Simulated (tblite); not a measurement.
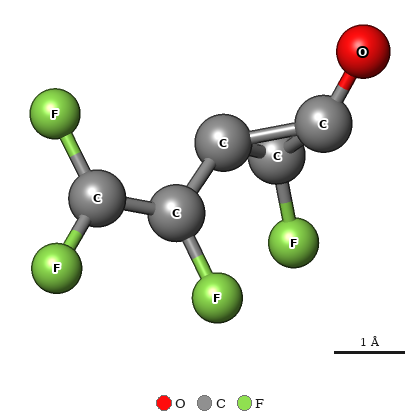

**Figure 1.** The input geometry (ball-and-stick view, seen at a tilt).

## Geometry relaxation of C$_{5}$F$_{4}$O

- system: C$_{5}$F$_{4}$O
- method: GFN2-xTB geometry optimisation, gas phase (tblite 0.8.0)

**Input**
```
{"job": {"xc": "GFN2-xTB", "basis": "xTB", "kind": "relax"}, "charge": 0, "multiplicity": 1}
O      2.757100    -0.060000    -0.895200
C      1.858000     0.165500    -0.115300
C      1.387600    -0.580700     1.061600
F      1.128200     0.107200     2.187200
C      0.550300    -0.487800     0.031800
C     -0.683500     0.238300    -0.009000
F     -0.763800     1.369600     0.731000
C     -1.715200    -0.122400    -0.751600
F     -1.658900    -1.242300    -1.519000
F     -2.850800     0.617200    -0.743900
```

The first line tells a small driver script what to run in tblite; the rest is the geometry in Å.

Hardware: 1 CPU thread, shared host.

Run as:
```bash
OMP_NUM_THREADS=1 python <driver script> task.json out
```

**What the program printed**
```
step      E/eV     max force
  0    -910.31484    6.939
  1    -911.04644    6.876
  2    -911.67506    5.417
  3    -912.15639    3.808
  4    -912.41722    2.196
  5    -912.47332    1.197
  6    -912.51202    0.728
  7    -912.60405    0.858
  8    -912.67603    1.158
  9    -912.74939    0.840
 10    -912.80427    0.581
 11    -912.84289    0.573
 12    -912.87417    0.579
 13    -912.90352    0.582
 14    -912.92629    0.437
 15    -912.94134    0.337
 16    -912.95218    0.330
 17    -912.96122    0.325
 18    -912.97076    0.304
 19    -912.98304    0.543
 20    -912.99781    0.431
 21    -913.01527    0.389
 22    -913.02707    0.349
 23    -913.04247    0.526
 24    -913.05762    0.531
 25    -913.07248    0.394
 26    -913.08338    0.354
 27    -913.09451    0.373
 28    -913.10374    0.536
 29    -913.11376    0.306
 30    -913.11946    0.174
 31    -913.12169    0.146
 32    -913.12301    0.145
 33    -913.12592    0.173
 34    -913.12908    0.187
 35    -913.13284    0.208
 36    -913.13586    0.157
 37    -913.13902    0.160
 38    -913.14383    0.209
 39    -913.15064    0.267
 40    -913.15825    0.303
 41    -913.16601    0.341
 42    -913.17376    0.300
 43    -913.18141    0.294
 44    -913.19179    0.342
 45    -913.19929    0.623
 46    -913.20374    0.462
 47    -913.20850    0.275
 48    -913.21103    0.145
 49    -913.21276    0.134
 50    -913.21529    0.188
 51    -913.21734    0.125
 52    -913.22002    0.155
 53    -913.22272    0.154
 54    -913.22512    0.127
 55    -913.22707    0.150
 56    -913.22865    0.247
 57    -913.23007    0.167
 58    -913.23132    0.107
 59    -913.23228    0.083
 60    -913.23282    0.105
 61    -913.23442    0.172
 62    -913.23602    0.159
 63    -913.23775    0.153
 64    -913.23908    0.144
 65    -913.24005    0.076
 66    -913.24070    0.067
 67    -913.24110    0.075
 68    -913.24136    0.094
 69    -913.24160    0.068
 70    -913.24181    0.045
 71    -913.24195    0.046
 72    -913.24203    0.039
 73    -913.24209    0.037
 74    -913.24213    0.018
 75    -913.24215    0.009
 76    -913.24215    0.005
 77    -913.24215    0.004
 78    -913.24215    0.003
 79    -913.24216    0.002
```

**Trajectory as extended XYZ (Å, eV, eV/Å), 10 of the 12 frames kept, from step=0 to step=79**
```
10
Properties=species:S:1:pos:R:3:forces:R:3 step=0 energy=-910.31484
O     2.7571   -0.0600   -0.8952   -0.7830   2.6370   0.9910
C     1.8580    0.1655   -0.1153    2.9310  -5.7900  -2.4580
C     1.3876   -0.5807    1.0616    1.8690   3.0310   3.2940
F     1.1282    0.1072    2.1872    0.3420  -1.1350   1.2370
C     0.5503   -0.4878    0.0318   -2.6890   1.6940  -2.4770
C    -0.6835    0.2383   -0.0090   -0.5690  -0.1840   0.0320
F    -0.7638    1.3696    0.7310    0.0480  -0.3110  -0.0640
C    -1.7152   -0.1224   -0.7516   -1.2980  -0.1020  -0.7520
F    -1.6589   -1.2423   -1.5190   -0.6600   1.4690   0.7550
F    -2.8508    0.6172   -0.7439    0.8080  -1.3090  -0.5590
10
Properties=species:S:1:pos:R:3:forces:R:3 step=7 energy=-912.60405
O     2.8445    0.0588   -0.9206    0.6910  -0.2440  -0.4470
C     1.9779   -0.2265   -0.1874    0.0290   0.2560   0.0130
C     1.4184   -0.3351    1.1135   -0.5280  -0.0170   0.4130
F     1.2433    0.0101    2.3739    0.6370  -0.2270   0.1130
C     0.5554   -0.3665    0.0543   -0.2470   0.3550   0.3150
C    -0.7319    0.2635   -0.0517   -0.4550   0.0030  -0.2210
F    -0.8107    1.3588    0.7453   -0.2870  -0.1390  -0.1670
C    -1.7891   -0.1012   -0.7852    0.4610   0.0420   0.1750
F    -1.7625   -1.1891   -1.5314   -0.1680   0.0440  -0.1070
F    -2.9364    0.5320   -0.8332   -0.1330  -0.0740  -0.0870
10
Properties=species:S:1:pos:R:3:forces:R:3 step=14 energy=-912.92629
O     2.9114   -0.1333   -0.9058   -0.1730  -0.0510  -0.0400
C     2.0066   -0.1744   -0.1482   -0.0620  -0.2090   0.0230
C     1.4237   -0.2322    1.1460    0.4190   0.1160   0.0460
F     1.5739   -0.1581    2.4503   -0.1690  -0.0790  -0.2520
C     0.5497   -0.1546    0.1128    0.0780   0.0340   0.2920
C    -0.8085    0.2867   -0.0551    0.0170   0.2350  -0.0900
F    -1.0467    1.3881    0.7019   -0.2150  -0.0440   0.0230
C    -1.8085   -0.1196   -0.8417    0.0100   0.0170   0.0360
F    -1.8175   -1.1863   -1.6102    0.2230  -0.0390  -0.0240
F    -2.9753    0.4884   -0.8725   -0.1280   0.0190  -0.0150
10
Properties=species:S:1:pos:R:3:forces:R:3 step=28 energy=-913.10374
O     2.6241   -0.4815   -1.0920   -0.2050   0.0260   0.2940
C     1.8688   -0.2644   -0.2048   -0.0580   0.0240  -0.1770
C     1.4821   -0.1462    1.1574    0.0630   0.0080  -0.0960
F     1.6754   -0.2722    2.4415    0.1150   0.0660   0.2080
C     0.5203    0.1318    0.2507    0.2650  -0.3360  -0.3230
C    -0.8456    0.4862    0.0422   -0.1620   0.0490   0.0440
F    -1.3241    1.4522    0.8501   -0.1050   0.0130   0.0070
C    -1.6779   -0.0694   -0.8502   -0.0840  -0.0330   0.0230
F    -1.3648   -1.0813   -1.6369    0.1320   0.1450   0.0270
F    -2.9494    0.2494   -0.9805    0.0390   0.0380  -0.0070
10
Properties=species:S:1:pos:R:3:forces:R:3 step=35 energy=-913.13284
O     2.5597   -0.5508   -1.1134    0.0000  -0.0210   0.0040
C     1.8266   -0.3051   -0.2207   -0.1570  -0.0130  -0.0270
C     1.4801   -0.1545    1.1467   -0.0040   0.0900   0.1880
F     1.7263   -0.2047    2.4349    0.0380   0.0510  -0.0900
C     0.4948    0.1082    0.2575   -0.0140  -0.0260  -0.0290
C    -0.8750    0.5054    0.0837    0.1090  -0.0400   0.0530
F    -1.3599    1.4488    0.9109   -0.0080  -0.1070   0.0180
C    -1.6716   -0.0544   -0.8365    0.1060   0.0900  -0.0470
F    -1.2282   -0.9909   -1.6515   -0.0740  -0.0490  -0.0780
F    -2.9439    0.2027   -1.0343    0.0030   0.0240   0.0080
10
Properties=species:S:1:pos:R:3:forces:R:3 step=43 energy=-913.18141
O     2.4473   -0.6787   -1.1180   -0.1930  -0.0720   0.1320
C     1.7467   -0.3989   -0.2043    0.2280   0.0310  -0.1070
C     1.5183   -0.1061    1.1674   -0.0450   0.1220   0.2420
F     1.8891    0.0604    2.4186   -0.0790  -0.0320  -0.2080
C     0.4543    0.0278    0.3356    0.1060   0.0760  -0.1580
C    -0.8982    0.4327    0.1331    0.2040  -0.1200   0.1740
F    -1.4474    1.2690    1.0354   -0.0190  -0.1230  -0.1080
C    -1.6277   -0.0070   -0.9046   -0.1070  -0.0740   0.1610
F    -1.1765   -0.8641   -1.7964   -0.0250   0.1320   0.0250
F    -2.8969    0.2696   -1.0894   -0.0710   0.0610  -0.1530
10
Properties=species:S:1:pos:R:3:forces:R:3 step=50 energy=-913.21529
O     2.3423   -0.8335   -1.1080    0.1500  -0.0960  -0.0600
C     1.7179   -0.4481   -0.1817   -0.0420   0.0050   0.0710
C     1.5481   -0.0347    1.1681   -0.0520   0.0540  -0.1000
F     1.9874    0.2382    2.3724   -0.0690  -0.0040  -0.0210
C     0.4457    0.0070    0.3737    0.0190   0.0150   0.0210
C    -0.9196    0.3547    0.1876   -0.0270   0.0560  -0.0330
F    -1.5267    1.1068    1.1246   -0.0090  -0.0730   0.0420
C    -1.6134    0.0089   -0.9125    0.0090   0.0250  -0.0240
F    -1.1104   -0.7207   -1.8832    0.0410  -0.0070   0.0270
F    -2.8625    0.3259   -1.1636   -0.0200   0.0240   0.0780
10
Properties=species:S:1:pos:R:3:forces:R:3 step=64 energy=-913.23908
O     2.4226   -0.9859   -1.0154    0.0240   0.0010  -0.0570
C     1.7604   -0.4992   -0.1658   -0.0740  -0.0270   0.1200
C     1.5439    0.0403    1.1306    0.0610  -0.0220  -0.0050
F     1.9327    0.4090    2.3259    0.0040   0.0120   0.0160
C     0.4613   -0.0177    0.3158    0.0300   0.0300  -0.0690
C    -0.9159    0.3027    0.1768    0.0260  -0.0290   0.0120
F    -1.5121    0.9168    1.2166   -0.0370  -0.0080  -0.0480
C    -1.6386    0.0395   -0.9256    0.0000   0.0610  -0.0270
F    -1.1456   -0.5650   -1.9848   -0.0320   0.0360   0.0580
F    -2.8998    0.3642   -1.0966    0.0000  -0.0530   0.0010
10
Properties=species:S:1:pos:R:3:forces:R:3 step=71 energy=-913.24195
O     2.4103   -1.0207   -1.0047    0.0170   0.0040  -0.0120
C     1.7582   -0.5126   -0.1594   -0.0280  -0.0030   0.0370
C     1.5503    0.0480    1.1292    0.0070  -0.0040  -0.0020
F     1.9358    0.4121    2.3280    0.0010  -0.0020  -0.0230
C     0.4700    0.0073    0.3081    0.0070   0.0000   0.0080
C    -0.9108    0.3127    0.1720    0.0000   0.0140  -0.0020
F    -1.5235    0.9042    1.2152   -0.0010   0.0000   0.0000
C    -1.6344    0.0529   -0.9306    0.0000  -0.0260  -0.0060
F    -1.1373   -0.5259   -2.0005    0.0010   0.0130   0.0020
F    -2.9098    0.3265   -1.0799   -0.0050   0.0050  -0.0010
10
Properties=species:S:1:pos:R:3:forces:R:3 step=79 energy=-913.24216
O     2.4051   -1.0307   -1.0010    0.0000   0.0000   0.0000
C     1.7539   -0.5200   -0.1561    0.0010   0.0000   0.0010
C     1.5514    0.0500    1.1285    0.0010   0.0000   0.0000
F     1.9447    0.4266    2.3203    0.0000   0.0000  -0.0010
C     0.4682    0.0050    0.3117    0.0000  -0.0010   0.0000
C    -0.9125    0.3106    0.1740   -0.0010   0.0000   0.0000
F    -1.5295    0.8928    1.2199   -0.0010   0.0010   0.0010
C    -1.6331    0.0539   -0.9314    0.0000   0.0000  -0.0010
F    -1.1305   -0.5104   -2.0062    0.0000   0.0000   0.0000
F    -2.9087    0.3268   -1.0823   -0.0020   0.0000   0.0000
```

**Key numbers**

```json
{"quantity": "outcome", "value": "converged"}
{"quantity": "total energy", "value": "−913.2422 eV"}
{"quantity": "peak memory", "value": "0.18 GiB"}
```

Run time: the GFN2-xTB geometry optimisation behind this (10 atoms in its input) took 0.43 s of wall time on one thread of Arm Neoverse V1. The machine was shared with other jobs.
